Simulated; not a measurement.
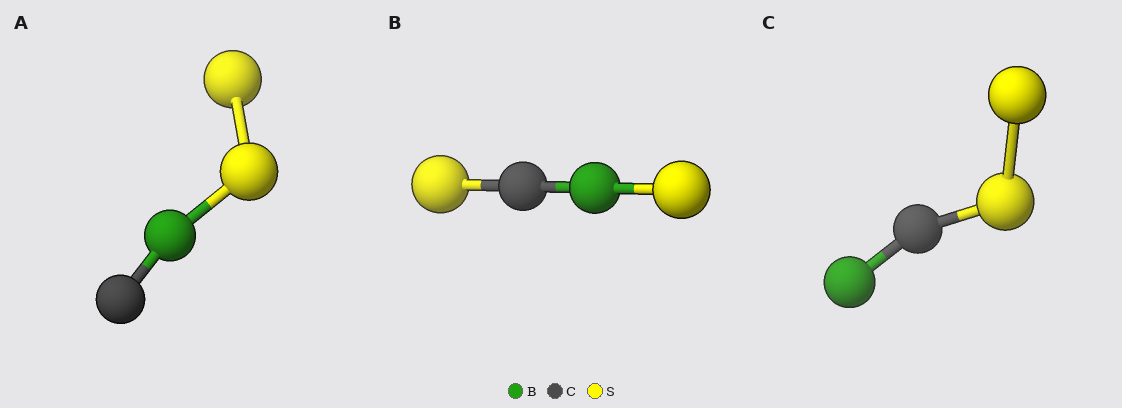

3 stationary structures of one formula. Charge −1, singlet. Geometries: PBE-D4/def2-SVPD. Electronic energies: PBE-D4/def2-SVPD, without zero-point energy. No frequency run is at hand to confirm each as a minimum.

**Which is lowest in energy, and by how much?**

B is lowest (C∞v); C lies 3.246 eV above it, A lies 3.435 eV above it (Cs).

Timing: 3 timed runs behind this (inputs of 4 atoms) took 8 s to 1.8 min of wall time each, on 2 threads of Arm Neoverse V2. The hosts were shared, and the program was a development build.
